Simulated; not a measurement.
# Tl2Pb: from a guess to a relaxed structure

Where does this trial cell of Tl2Pb go when cell and atoms are let free?

Program: an electronic-structure code. Level of theory: DFT PBE, scalar-relativistic, plane waves, PAW. These are calculated values, not measurements.

### 1 Starting point

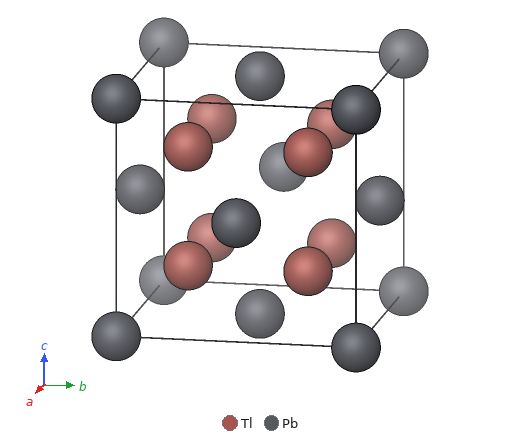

The starting structure, seen slightly off an axis (thallium brown, lead dark grey). Atoms on the faces are drawn again on the opposite ones. The cell drawn here is the conventional one.

Coordinates:

```cif
data_structure
_symmetry_space_group_name_H-M 'P 1'
_symmetry_Int_Tables_number 1
_cell_length_a 5.4797
_cell_length_b 5.4797
_cell_length_c 5.4797
_cell_angle_alpha 60.000
_cell_angle_beta 60.000
_cell_angle_gamma 60.000
_cell_volume 116.34
loop_
_atom_site_label
_atom_site_type_symbol
_atom_site_fract_x
_atom_site_fract_y
_atom_site_fract_z
_atom_site_occupancy
Tl1 Tl 0.25000 0.25000 0.25000 1
Tl2 Tl 0.75000 0.75000 0.75000 1
Pb1 Pb 0.00000 0.00000 0.00000 1
```

A structure generator made this guess: species swapped into a database cell of Mg2Ge (Fm-3m, No. 225), with Tl on the Mg sites and Pb on the Ge sites. Lengths come from tabulated atomic sizes and are only a guess.

### 2 Probe: one point on a coarse mesh

input.yaml reads:

```yaml
crystal:
  lattice:
    - [0.0, 3.87470525, 3.87470525]
    - [3.87470525, 0.0, 3.87470525]
    - [3.87470525, 3.87470525, 0.0]
  atoms:
    - { symbol: Tl, position: [0.25, 0.25, 0.25] }
    - { symbol: Tl, position: [0.75, 0.75, 0.75] }
    - { symbol: Pb, position: [0.0, 0.0, 0.0] }
basis:
  ecutwfc: 420
kpoints:
  mp_grid: { grid: [4, 4, 4] }
hamiltonian:
  xc: pbe
scf:
  occupations: { method: gaussian, width: 0.1 }
  lower_state_search: "off"
output:
  forces: true
  stress: true
  eigenvalues: true
```

The run is started by

```bash
$ dft run input.yaml --threads 1 --pin off --max-ram 2048MiB --backend cpu --events-out ev --progress --plain --runs-dir out
```

Output (excerpt; [...] marks lines left out):

```text
Warning: RAYON_NUM_THREADS=1 ignored (pool sized by the plan → 1); use --threads N
[...]
Pseudopotentials: kind: paw
Pseudopotential: Tl, paw, valence charge 13, recommended cutoff 420 eV (normal), Tl.paw
Pseudopotential: Pb, paw, valence charge 14, recommended cutoff 420 eV (normal), Pb.paw
Functional definition: PBE
[...]
Crystal: 3 atoms, lattice volume = 116.345 Å³
Basis set: ecut = 420 eV, 2229 PW (Γ), exchange–correlation on 80×80×80 points (8 copies of the dense FFT grid, shifted against one another)
Bands: 24, of which v1, the nominal top of the filled ones, is band 20 counted from 1 (19 counted from 0)
Symmetry: 48 space group operations
Space group: Fm-3m (ITA 225), of the structure as read, at distance tolerance 4.9e-5 Å
[...]
SCF iter   6: F=-34794.421612 eV  HF=-34794.421612 eV  |F-HF|=6.09e-9  |Δ(HF+E_count)|=   5.11e-8  Δρ=2.62e-6  dr2=1.26e-8  ethr=1.24e-10  ⟨swp⟩=3.0  Hψ=772  notcnv=0
[...]
SCF converged after 6 iterations
Free energy (F): -34794.421612 eV
[...]
E sigma→0 (E₀):  -34794.416887 eV
Entropy (-TS):   -0.009451 eV (-3.150 meV/atom)
Fermi energy:    7.124044 eV
[...]
--- Forces (eV/Å), atoms counted from 1 ---
  atom   1  Tl     0.00000000    -0.00000000    -0.00000000
  atom   2  Tl     0.00000000    -0.00000000    -0.00000000
  atom   3  Pb    -0.00000000     0.00000000     0.00000000
[...]
--- Stress (GPa, compression-positive) ---
       -1.633021       0.000000      -0.000000
       -0.000000      -1.633021      -0.000000
        0.000000       0.000000      -1.633021
  P = ⅓ Tr σ = -1.6330 GPa (-16.330 kbar)
--- Band table (eV; the first three rows and the last of 8) ---
[... band rows left out ...]
[...]
```

It took 1.7 s on 1 thread of Arm Neoverse V2, shared host; peak memory 0.34 GiB.

From the probe: pressure -1.6 GPa, largest force 0.00 eV/Å, gap on this mesh none (metal). The relaxation goes to the converged mesh at once.

### 3 Full relaxation

Edit input.yaml of step 2 so:

```diff
@@ -12,3 +12,3 @@
 kpoints:
-  mp_grid: { grid: [4, 4, 4] }
+  mp_grid: { grid: [10, 10, 10] }
 hamiltonian:
@@ -17,3 +17,2 @@
   occupations: { method: gaussian, width: 0.1 }
-  lower_state_search: "off"
 output:
@@ -22 +21,10 @@
   eigenvalues: true
+  write_density: true
+  write_potential: true
+  elf: true
+  volumetric_format: npy
+relax:
+  adjacent_minimum: "off"
+  f_tol: 0.01
+  max_steps: 80
+  cell: { stress_tol: 0.05 }
```

The run is started by

```bash
$ dft run input.yaml --threads 1 --pin off --max-ram 2048MiB --backend cpu --events-out ev --progress --plain --runs-dir out
```

Output:

```text
Warning: RAYON_NUM_THREADS=1 ignored (pool sized by the plan → 1); use --threads N
Engine: dft, aarch64-unknown-linux-gnu
[... 4 set-up lines as earlier in the session ...]
  parameter kappa = 0.804
  parameter beta = 0.06672455060314922
  exchange = pbe_x(kappa = kappa, mu = beta*pi^2/3)
  correlation = pbe_c(beta = beta)
Crystal: 3 atoms, lattice volume = 116.345 Å³
Basis set: ecut = 420 eV, 2229 PW (Γ), exchange–correlation on 80×80×80 points (8 copies of the dense FFT grid, shifted against one another)
Bands: 24, of which v1, the nominal top of the filled ones, is band 20 counted from 1 (19 counted from 0)
[... 2 set-up lines as earlier in the session ...]
k-points: 47 of 1000
Non-local potential: Tl, projectors of the file, l = 0: 2, l = 1: 2, l = 2: 2, l = 3: 1
Non-local potential: Pb, projectors of the file, l = 0: 2, l = 1: 2, l = 2: 2, l = 3: 2
PAW form: soft (Blöchl's): semilocal exchange-correlation on the pseudo side does not see the compensation charge
PAW one-centre angular grid: Tl, 590 points (default); XC on 64 Gauss nodes
PAW one-centre angular grid: Pb, 590 points (default); XC on 64 Gauss nodes
Initial density: superposition of atomic densities (neutral atoms: chi_scale 0, normalization atom), corrected by the library's trained network
Initial wavefunctions: pseudopotential atomic-orbital guess
Functional: x = pbe(κ = 0.804, μ = 0.2195149727645171), c = pbe(β = 0.06672455060314922)
SCF iter   1: F=—  HF=-34794.342904 eV  |F-HF|=—  |Δ(HF+E_count)|=         —  Δρ=1.38e-3  dr2=2.60e-3  ethr=1.77e-3  ⟨swp⟩=6.1  Hψ=5256  notcnv=0
preconditioner: auto → Kerker (q_TF=auto, 2.284 Å⁻¹)  [metal: Δε(μ)=0.012 eV  Ē_g=13.237 eV  σ=0.100 eV  W_gap=0.07  n_scr=14 (ndim 8)  ℏωp=21.8 eV  f_vac=0.080  D(μ)=1.09/eV (n_scr^D=0)]
SCF iter   2: F=—  HF=-34794.340325 eV  |F-HF|=—  |Δ(HF+E_count)|=   2.58e-3  Δρ=8.35e-4  dr2=1.07e-3  ethr=6.50e-6  ⟨swp⟩=2.6  Hψ=2408  notcnv=0
SCF iter   3: F=—  HF=-34794.340463 eV  |F-HF|=—  |Δ(HF+E_count)|=   1.38e-4  Δρ=2.96e-4  dr2=1.36e-4  ethr=2.68e-6  ⟨swp⟩=2.0  Hψ=2068  notcnv=0
SCF iter   4: F=—  HF=-34794.340489 eV  |F-HF|=—  |Δ(HF+E_count)|=   2.57e-5  Δρ=1.09e-4  dr2=5.06e-5  ethr=3.40e-7  ⟨swp⟩=2.0  Hψ=1987  notcnv=0
SCF iter   5: F=—  HF=-34794.340529 eV  |F-HF|=—  |Δ(HF+E_count)|=   4.06e-5  Δρ=8.35e-5  dr2=1.93e-5  ethr=1.27e-7  ⟨swp⟩=2.0  Hψ=1280  notcnv=0
SCF iter   6: F=—  HF=-34794.340560 eV  |F-HF|=—  |Δ(HF+E_count)|=   3.03e-5  Δρ=2.89e-5  dr2=8.88e-7  ethr=4.84e-8  ⟨swp⟩=2.0  Hψ=1364  notcnv=0
SCF iter   7: F=-34794.340562 eV  HF=-34794.340561 eV  |F-HF|=2.13e-7  |Δ(HF+E_count)|=   1.77e-6  Δρ=4.51e-6  dr2=2.67e-8  ethr=2.50e-10  ⟨swp⟩=7.5  Hψ=8529  notcnv=0
SCF 1 converged in 7 iterations: F = -34794.340562 eV  dr2 = 2.67e-8
relax step   1: F+E_penalty+E_count = -34794.34056161 eV  Δ(F+E_penalty+E_count) = +0.000e0 eV  max|allowed force component| = 2.005e-17 eV/Å  Δτ_max = 0.0000 Å  P = -1.353 GPa  Ω = 116.345 Å³  (7 SCF iters, dr2 threshold 1.00e-7 eV, accepted)
Crystal: 3 atoms, lattice volume = 111.628 Å³
Basis set: ecut = 420 eV, 2133 PW (Γ), exchange–correlation on 80×80×80 points (8 copies of the dense FFT grid, shifted against one another)
Initial density: handed on by an earlier stage of this run
Initial wavefunctions: those handed on with the density
iter 1 solved again at ethr=1.96e-6 eV; its pass at ethr=3.10e-3 eV (dr2=7.83e-4 eV) is discarded
SCF iter   1: F=—  HF=-34794.369644 eV  |F-HF|=—  |Δ(HF+E_count)|=         —  Δρ=7.29e-4  dr2=1.14e-3  ethr=1.96e-6  ⟨swp⟩=2.8  Hψ=7302  notcnv=0
preconditioner: auto → Kerker (q_TF=auto, 2.299 Å⁻¹)  [metal: Δε(μ)=0.027 eV  Ē_g=13.348 eV  σ=0.100 eV  W_gap=0.15  n_scr=14 (ndim 8)  ℏωp=22.2 eV  f_vac=0.080  D(μ)=1.04/eV (n_scr^D=0)]
SCF iter   2: F=—  HF=-34794.369428 eV  |F-HF|=—  |Δ(HF+E_count)|=   2.16e-4  Δρ=4.59e-4  dr2=4.10e-4  ethr=1.96e-6  ⟨swp⟩=2.7  Hψ=1889  notcnv=0
SCF iter   3: F=—  HF=-34794.369390 eV  |F-HF|=—  |Δ(HF+E_count)|=   3.78e-5  Δρ=1.10e-4  dr2=2.85e-5  ethr=1.03e-6  ⟨swp⟩=2.0  Hψ=2044  notcnv=0
SCF iter   4: F=—  HF=-34794.369411 eV  |F-HF|=—  |Δ(HF+E_count)|=   2.06e-5  Δρ=4.82e-5  dr2=9.99e-6  ethr=7.12e-8  ⟨swp⟩=2.0  Hψ=1298  notcnv=0
SCF iter   5: F=—  HF=-34794.369428 eV  |F-HF|=—  |Δ(HF+E_count)|=   1.66e-5  Δρ=1.50e-5  dr2=5.13e-7  ethr=2.50e-8  ⟨swp⟩=2.0  Hψ=1363  notcnv=0
SCF iter   6: F=-34794.369429 eV  HF=-34794.369429 eV  |F-HF|=9.78e-8  |Δ(HF+E_count)|=   1.22e-6  Δρ=5.67e-6  dr2=4.07e-8  ethr=7.50e-10  ⟨swp⟩=10.5  Hψ=8406  notcnv=0
SCF 2 converged in 6 iterations: F = -34794.369429 eV  dr2 = 4.07e-8
  Residual-converged pass: ⟨swp⟩=1.1  Hψ=1320  notcnv=0  max |occ|·‖R‖ = 7.1e-9 eV (tolerance 1.0e-8 eV)  dr2=4.07e-8  dr2_onsite=4.62e-9  max |Δocc| = 2.7e-10
relax step   2: F+E_penalty+E_count = -34794.36942882 eV  Δ(F+E_penalty+E_count) = -2.887e-2 eV  max|allowed force component| = 7.093e-17 eV/Å  Δτ_max = 0.0000 Å  P = -0.511 GPa  Ω = 111.628 Å³  energy of the carried Pulay correction = +8.572e-4 eV  (6 SCF iters, dr2 threshold 3.00e-7 eV, accepted)
Crystal: 3 atoms, lattice volume = 108.951 Å³
Basis set: ecut = 420 eV, 2109 PW (Γ), exchange–correlation on 80×80×80 points (8 copies of the dense FFT grid, shifted against one another)
iter 1 solved again at ethr=5.05e-7 eV; its pass at ethr=3.10e-3 eV (dr2=2.02e-4 eV) is discarded
SCF iter   1: F=—  HF=-34794.373736 eV  |F-HF|=—  |Δ(HF+E_count)|=         —  Δρ=4.42e-4  dr2=3.86e-4  ethr=5.05e-7  ⟨swp⟩=3.1  Hψ=7189  notcnv=0
eigensolver tolerance schedule calibrated: the retry pair's looser diagonalisation under-reported the residual by θ = 0.48 (0.13/decade); ethr = c·dr2/N_el runs at the constant in force after the calibration composes with the one it found (an armed cap, an earlier calibration), c = 6.3e-2
preconditioner: auto → Kerker (q_TF=auto, 2.309 Å⁻¹)  [metal: Δε(μ)=0.023 eV  Ē_g=13.418 eV  σ=0.100 eV  W_gap=0.13  n_scr=14 (ndim 8)  ℏωp=22.5 eV  f_vac=0.077  D(μ)=1.02/eV (n_scr^D=0)]
SCF iter   2: F=—  HF=-34794.373665 eV  |F-HF|=—  |Δ(HF+E_count)|=   7.09e-5  Δρ=2.79e-4  dr2=1.41e-4  ethr=5.05e-7  ⟨swp⟩=2.3  Hψ=1951  notcnv=0
SCF iter   3: F=—  HF=-34794.373655 eV  |F-HF|=—  |Δ(HF+E_count)|=   1.01e-5  Δρ=6.71e-5  dr2=9.74e-6  ethr=2.23e-7  ⟨swp⟩=2.0  Hψ=2067  notcnv=0
SCF iter   4: F=—  HF=-34794.373664 eV  |F-HF|=—  |Δ(HF+E_count)|=   8.94e-6  Δρ=2.87e-5  dr2=3.37e-6  ethr=1.54e-8  ⟨swp⟩=2.0  Hψ=1341  notcnv=0
SCF iter   5: F=-34794.373670 eV  HF=-34794.373669 eV  |F-HF|=4.14e-7  |Δ(HF+E_count)|=   5.55e-6  Δρ=9.18e-6  dr2=2.35e-7  ethr=4.74e-10  ⟨swp⟩=8.0  Hψ=8772  notcnv=0
SCF 3 converged in 5 iterations: F = -34794.373670 eV  dr2 = 2.35e-7
relax step   3: F+E_penalty+E_count = -34794.37366986 eV  Δ(F+E_penalty+E_count) = -4.241e-3 eV  max|allowed force component| = 7.633e-17 eV/Å  Δτ_max = 0.0000 Å  P = +0.080 GPa  Ω = 108.951 Å³  energy of the carried Pulay correction = +1.371e-3 eV  (5 SCF iters, dr2 threshold 3.00e-7 eV, accepted)
Crystal: 3 atoms, lattice volume = 109.283 Å³
iter 1 solved again at ethr=1.59e-8 eV; its pass at ethr=3.10e-3 eV (dr2=6.36e-6 eV) is discarded
SCF iter   1: F=—  HF=-34794.373692 eV  |F-HF|=—  |Δ(HF+E_count)|=         —  Δρ=5.70e-5  dr2=6.86e-6  ethr=1.59e-8  ⟨swp⟩=3.0  Hψ=6263  notcnv=0
preconditioner: auto → Kerker (q_TF=auto, 2.308 Å⁻¹)  [metal: Δε(μ)=0.023 eV  Ē_g=13.419 eV  σ=0.100 eV  W_gap=0.13  n_scr=14 (ndim 8)  ℏωp=22.5 eV  f_vac=0.079  D(μ)=1.02/eV (n_scr^D=0)]
SCF iter   2: F=—  HF=-34794.373690 eV  |F-HF|=—  |Δ(HF+E_count)|=   1.73e-6  Δρ=3.58e-5  dr2=2.44e-6  ethr=1.59e-8  ⟨swp⟩=1.9  Hψ=1540  notcnv=0
SCF iter   3: F=—  HF=-34794.373690 eV  |F-HF|=—  |Δ(HF+E_count)|=   5.21e-7  Δρ=7.05e-6  dr2=6.24e-8  ethr=6.10e-9  ⟨swp⟩=2.0  Hψ=2064  notcnv=0
SCF iter   4: F=-34794.373690 eV  HF=-34794.373690 eV  |F-HF|=6.04e-9  |Δ(HF+E_count)|=   1.60e-8  Δρ=1.50e-6  dr2=6.37e-9  ethr=4.04e-11  ⟨swp⟩=8.3  Hψ=7117  notcnv=0
SCF 4 converged in 4 iterations: F = -34794.373690 eV  dr2 = 6.37e-9
relax step   4: F+E_penalty+E_count = -34794.37368977 eV  Δ(F+E_penalty+E_count) = -1.992e-5 eV  max|allowed force component| = 8.481e-17 eV/Å  Δτ_max = 0.0000 Å  P = +0.002 GPa  Ω = 109.283 Å³  energy of the carried Pulay correction = +1.306e-3 eV  (4 SCF iters, dr2 threshold 1.61e-8 eV, accepted)
Basis set: ecut = 420 eV, 2109 PW (Γ), exchange–correlation on 72×72×72 points (8 copies of the dense FFT grid, shifted against one another)
Initial wavefunctions: pseudopotential atomic-orbital guess (no wavefunctions were taken with the density)
iter 1 solved again at ethr=1.57e-7 eV; its pass at ethr=3.10e-3 eV (dr2=6.30e-5 eV) is discarded
SCF iter   1: F=—  HF=-34794.372420 eV  |F-HF|=—  |Δ(HF+E_count)|=         —  Δρ=9.39e-5  dr2=1.77e-6  ethr=1.57e-7  ⟨swp⟩=3.0  Hψ=8582  notcnv=0
preconditioner: auto → Kerker (q_TF=auto, 2.308 Å⁻¹)  [metal: Δε(μ)=0.024 eV  Ē_g=13.418 eV  σ=0.100 eV  W_gap=0.13  n_scr=14 (ndim 8)  ℏωp=22.5 eV  f_vac=0.081  D(μ)=1.02/eV (n_scr^D=0)]
SCF iter   2: F=—  HF=-34794.372425 eV  |F-HF|=—  |Δ(HF+E_count)|=   5.53e-6  Δρ=4.83e-5  dr2=3.94e-7  ethr=4.43e-9  ⟨swp⟩=2.3  Hψ=1857  notcnv=0
SCF iter   3: F=—  HF=-34794.372426 eV  |F-HF|=—  |Δ(HF+E_count)|=   6.15e-7  Δρ=7.23e-6  dr2=1.75e-8  ethr=9.84e-10  ⟨swp⟩=2.0  Hψ=1843  notcnv=0
SCF iter   4: F=—  HF=-34794.372426 eV  |F-HF|=—  |Δ(HF+E_count)|=   1.60e-8  Δρ=6.63e-7  dr2=1.42e-9  ethr=4.39e-11  ⟨swp⟩=3.0  Hψ=2092  notcnv=0
SCF iter   5: F=—  HF=-34794.372426 eV  |F-HF|=—  |Δ(HF+E_count)|=  8.88e-10  Δρ=4.09e-7  dr2=4.30e-10  ethr=3.54e-12  ⟨swp⟩=2.0  Hψ=2069  notcnv=0
SCF iter   6: F=—  HF=-34794.372426 eV  |F-HF|=—  |Δ(HF+E_count)|=  4.58e-10  Δρ=1.86e-7  dr2=1.24e-10  ethr=1.08e-12  ⟨swp⟩=2.0  Hψ=1347  notcnv=0
SCF iter   7: F=-34794.372426 eV  HF=-34794.372426 eV  |F-HF|=2.91e-11  |Δ(HF+E_count)|=  2.40e-10  Δρ=8.18e-8  dr2=6.58e-12  ethr=1.00e-12  ⟨swp⟩=4.4  Hψ=5282  notcnv=0
SCF 5 converged in 7 iterations: F = -34794.372426 eV  dr2 = 6.58e-12
relax step   5: F+E_penalty+E_count = -34794.37242595 eV  Δ(F+E_penalty+E_count) = +1.264e-3 eV  max|allowed force component| = 7.710e-17 eV/Å  Δτ_max = 0.0000 Å  P = -0.002 GPa  Ω = 109.283 Å³  stress off target by 2.31e-3 GPa  SCF on the basis re-selected at this cell (its energy is not comparable with the rows above)  (7 SCF iters)
basis re-selected at this cell: Δ(F+E_penalty+E_count) = +1.264e-3 eV, ΔP = -0.004 GPa vs the last step (what re-selecting the basis moved, of the pressure what is left beyond the Pulay correction that the steps carried, after the strain that the cell walked since its last selection, with what the two solves' SCF thresholds leave and, on support functions, any second-order correction that the steps lacked; it is no measure of the basis error at this ecutwfc). The dense FFT grid was sized anew with the basis: this SCF ran on 36×36×36 points, the steps before it on 40×40×40, so part of this shift can come from that change (see relax.cell in the input reference). This SCF's stress stands 2.31e-3 GPa from its target on what of the cell is left free (relax.cell.stress_tol is 5.00e-2 GPa) and its largest allowed force component is 7.71e-17 eV/Å (relax.f_tol is 1.00e-2 eV/Å): within both
SCF converged after 7 iterations
Free energy (F): -34794.372426 eV
Harris-Foulkes:  -34794.372426 eV  (|F-HF|=2.91e-11)
Internal energy: -34794.367345 eV  (E = F + TS)
E sigma→0 (E₀):  -34794.369886 eV
Entropy (-TS):   -0.005081 eV (-1.694 meV/atom)
Fermi energy:    7.672805 eV
--- Per-component energies (eV) ---
  E_band       = -132.676887
  E_kinetic    = 955.484693
  E_local      = -3409.129490  (includes V_loc(G=0)·N_el)
  E_nonlocal   = 983.985063
  E_hartree    = 1317.291103
  E_xc         = -680.527443
  E_vxc        = -414.566972  (∫ρ·V_xc dr)
  E_paw        = -30735.545453  (= ΣΔE_a)
  E_vpaw       = -883.032628  (= ΣTr[D̂ρ^β])
  E_aug_tail   = 0.000121  (compensation charges beyond the density's cutoff)
  E_ewald      = -3225.925939
  E_smearing   = -0.005081  (= −TS)
  E_closure    = 0.000000  (closes the sum)
  Σ components = -34794.372426   (vs F -34794.372426, Δ=0.00e0)
--- Forces (eV/Å), atoms counted from 1 ---
  atom   1  Tl    -0.00000000     0.00000000    -0.00000000
  atom   2  Tl     0.00000000    -0.00000000     0.00000000
  atom   3  Pb    -0.00000000     0.00000000    -0.00000000
  max |Σ_I F_I| component: 4.86e-17 eV/Å
--- Stress (GPa, compression-positive) ---
       -0.002315      -0.000000      -0.000000
       -0.000000      -0.002315      -0.000000
       -0.000000       0.000000      -0.002315
  P = ⅓ Tr σ = -0.0023 GPa (-0.023 kbar)
--- Band table (eV; the first three rows and the last of 47) ---
  k-point 0: bands = ["-9.1057", "-9.1057", "-9.1057", "-9.0751", "-9.0751", "-3.8713", "-3.8713", "-3.8316", "-3.8316", "-3.8316", "-3.6218", "-3.6218", "-3.6218", "-3.5139", "-3.5139", "-2.3605", "3.7886", "3.8350", "8.1234", "8.1234", "8.1234", "8.5400", "8.5400", "8.5400"]
  k-point 1: bands = ["-9.1060", "-9.1056", "-9.1056", "-9.0749", "-9.0749", "-3.8643", "-3.8643", "-3.8360", "-3.8249", "-3.8249", "-3.6286", "-3.6256", "-3.6256", "-3.5233", "-3.5233", "-2.2793", "3.5885", "3.7093", "7.6832", "7.8219", "7.8219", "8.8654", "8.8654", "9.4807"]
  k-point 2: bands = ["-9.1068", "-9.1053", "-9.1053", "-9.0743", "-9.0743", "-3.8443", "-3.8434", "-3.8434", "-3.8062", "-3.8062", "-3.6479", "-3.6368", "-3.6368", "-3.5506", "-3.5506", "-2.0450", "2.9602", "3.4864", "7.4594", "7.4594", "7.6959", "9.2317", "9.2317", "10.5471"]
  k-point 46: bands = ["-9.1096", "-9.1065", "-9.1029", "-9.0738", "-9.0704", "-3.9232", "-3.8180", "-3.7884", "-3.7638", "-3.7084", "-3.6967", "-3.6652", "-3.6432", "-3.6407", "-3.5876", "-0.4519", "1.2850", "1.7718", "5.2130", "7.3696", "8.9133", "8.9899", "11.3346", "13.3231"]
--- Relaxed structure (4 steps of the walk, 4 accepted, 1 SCFs on fresh bases) ---
  F+E_penalty+E_count = -34794.37242595 eV   max|allowed force component| = 7.710e-17 eV/Å   (the final SCF, on the basis selected at the relaxed cell)
  cell:  # Å, volume = 109.2832 Å³
    - [9.299053932801954e-34, 3.7946742932087605, 3.7946742932087605]
    - [3.7946742932087605, 3.910698037970615e-33, 3.7946742932087605]
    - [3.7946742932087605, 3.7946742932087605, 3.0317463595728756e-33]
  atoms:
    - { symbol: Tl, position: [0.25, 0.25, 0.25] }
    - { symbol: Tl, position: [0.75, 0.75, 0.75] }
    - { symbol: Pb, position: [2.805409740343629e-34, -3.2299749794236246e-34, -2.8312978646777747e-34] }
```

It took 31 s on 1 thread of Arm Neoverse V2, shared host; peak memory 0.45 GiB.

The steps of the relaxation:

| step | E - E(step 1) (eV/cell) | largest force component (eV/Å) | pressure (GPa) | volume (Å³) |
| --- | --- | --- | --- | --- |
| 1 | 0.0000 | 0.0000 | -1.35 | 116.34 |
| 2 | -0.0289 | 0.0000 | -0.51 | 111.63 |
| 3 | -0.0331 | 0.0000 | 0.08 | 108.95 |
| 4 | -0.0331 | 0.0000 | 0.00 | 109.28 |
| 5 | -0.0319 | 0.0000 | 0.00 | 109.28 |

Step 1 is the start. Step 5 repeats the geometry before it on a plane-wave basis chosen anew for that cell, so its energy need not be comparable with the rows above.

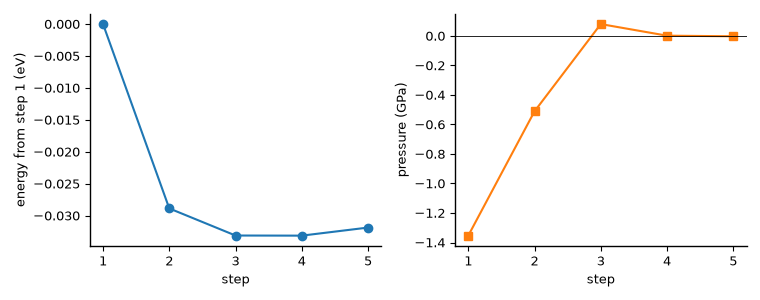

Energy and pressure along the relaxation.

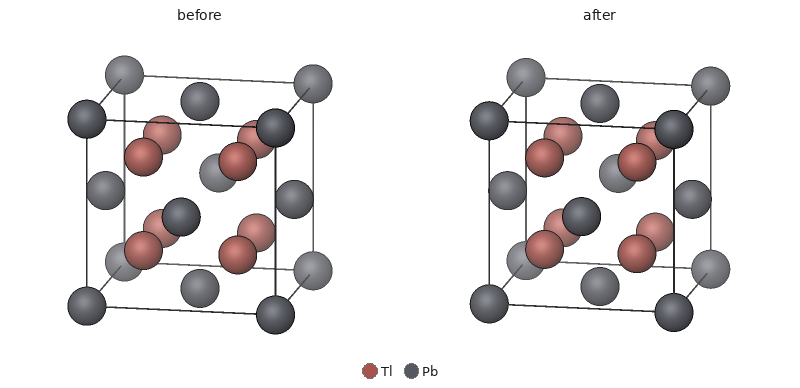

The structure before (left) and after (right) the relaxation, drawn at the same scale.

Lengths and angles in the start's conventional setting:

|  | before | after | change |
| --- | --- | --- | --- |
| a (Å) | 7.749 | 7.589 | -2.1 % |
| b (Å) | 7.749 | 7.589 | -2.1 % |
| c (Å) | 7.749 | 7.589 | -2.1 % |
| volume (Å³/atom) | 38.78 | 36.43 | -6.1 % |
| shortest distance (Å) | 3.356 | 3.286 | -2.1 % |
| space group (0.01 Å) | Fm-3m | Fm-3m | same |

Forces and stress were held to the start's 48 operations: a distortion of lower symmetry was not tested.

Axes a, b and c in the maps are those of this run's conventional cell (a, b, c = 7.589, 7.589, 7.589 Å).

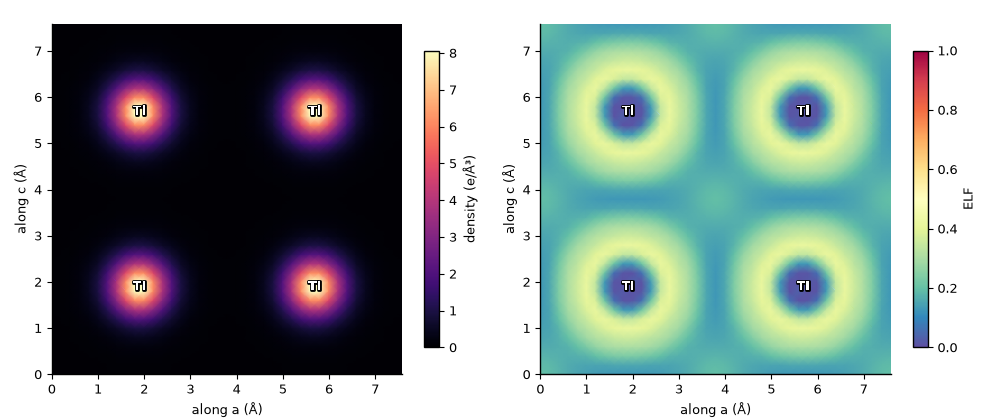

Density (left) and ELF (right) in a lattice plane of the grid's cell (edges 7.59 and 7.59 Å, at 0.250 of the third edge), which holds Tl. Only atoms in the plane are labelled. Both are smooth fields of the valence electrons: close to the nuclei they are not physical.

[end of part 1 of 2]
